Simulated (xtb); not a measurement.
# SF (Monosulfur monofluoride) at GFN1-xTB

We compute a structure relaxation of SF (Monosulfur monofluoride). 

The calculation is run with xtb 6.7.1 later snapshot.

3 further runs of the same task are left out: 3 set aside as unsound or not needed.

**1. The molecule**

SF: 2 atoms, total charge 0, spin state doublet. SMILES: `F[S]`. Geometry: relaxed at PBE0-D4/def2-TZVP. The run starts from this shape.

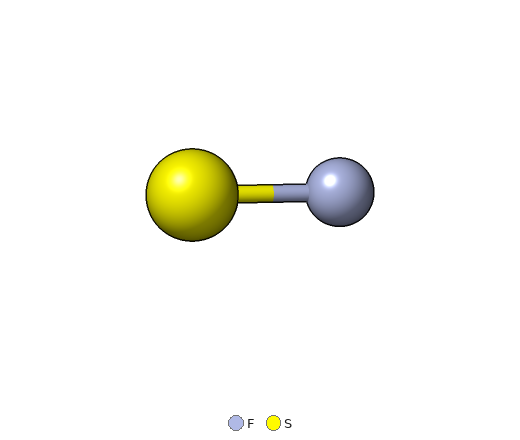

Viewed from a chosen angle; fluorine light blue, sulfur yellow.

**2. A geometry optimisation at GFN1-xTB**

The input, coord:

```
$coord
     -0.000000000000     -0.000000000000      0.030462385129  f
      0.000000000000      0.000000000000      3.043233848359  s
$end
```

The run is started by

```
$ xtb coord -o vtight --gfn 1 -u 1 > run.log
```

The program printed:

```text
* xtb version 6.7.1
[...]
          :  # basis functions                  14          :
[...]
          :  # electrons                        13          :
[...]
          :  Hamiltonian                  GFN1-xTB          :
[...]
          :  net charge                          0          :
          :  unpaired electrons                  1          :
[...]
   *** convergence criteria satisfied after 7 iterations ***
[...]
   *** GEOMETRY OPTIMIZATION CONVERGED AFTER 6 ITERATIONS ***
[...]
   *** convergence criteria satisfied after 3 iterations ***
[...]
         ::                     SUMMARY                     ::
         :::::::::::::::::::::::::::::::::::::::::::::::::::::
         :: total energy              -8.725644770136 Eh    ::
         :: gradient norm              0.000000001493 Eh/a0 ::
         :: HOMO-LUMO gap              3.928310162066 eV    ::
         ::.................................................::
         :: SCC energy                -8.728488135708 Eh    ::
         :: -> electrostatic           0.005942706966 Eh    ::
         :: repulsion energy           0.002999932502 Eh    ::
         :: dispersion energy         -0.000156566930 Eh    ::
         :: halogen bond corr.         0.000000000000 Eh    ::
         :: add. restraining           0.000000000000 Eh    ::
         :: total charge               0.000000000000 e     ::
         :::::::::::::::::::::::::::::::::::::::::::::::::::::
[...]
         7        1.5000           -0.4553132             -12.3897 (HOMO)
         8                         -0.3109504              -8.4614 (LUMO)
[...]
     #   Z sym  total        # sym  WBO       # sym  WBO       # sym  WBO
 ---------------------------------------------------------------------------
     1   9      1.134 --     2      1.134
     2  16      1.134 --     1      1.134
 ---------------------------------------------------------------------------
[...]
          | TOTAL ENERGY               -8.725644770136 Eh   |
          | GRADIENT NORM               0.000000001493 Eh/α |
          | HOMO-LUMO GAP               3.928310162066 eV   |
           -------------------------------------------------
[...]
```

Standard error:

```text
normal termination of xtb
```

Wall time 0.022 s (1 thread of Arm Neoverse V1, shared host).

The path in brief:

```csv
step,energy from the first frame kept (eV)
0,0.0000
1,-0.0093
2,-0.0143
3,-0.0144
4,-0.0144
5,-0.0144
```

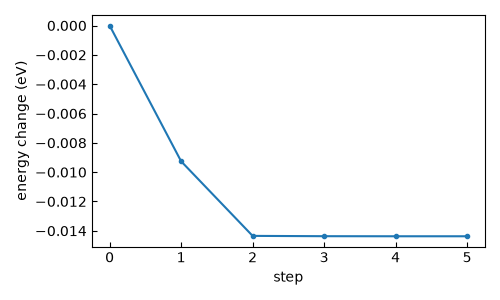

Energy along the run.

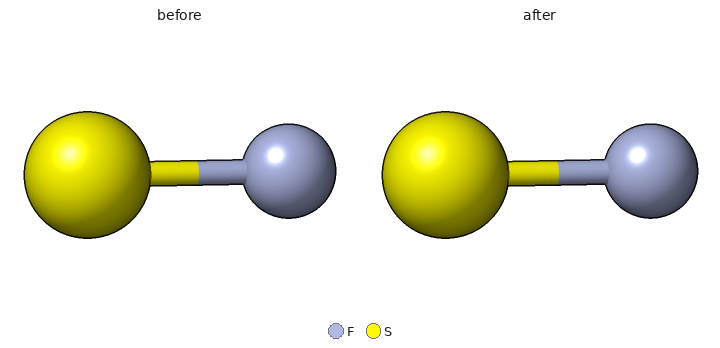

Before and after, at one scale.

After the run. Bond lengths: F1–S2 1.625 Å.

**3. Results**

At GFN1-xTB:

| quantity | value |
| --- | --- |
| total energy at the end | -8.72564 Eh |
| dipole moment | 1.24 D |
| HOMO energy (partly filled) | -12.39 eV |
| LUMO energy | -8.46 eV |
| bond length | 1.625 Å |
| dispersion energy | -0.41 kJ/mol |

**Reading.** At the final geometry: Bond lengths: F1–S2 1.625 Å. The optimisation took 6 steps and changed the energy by -0.014 eV.
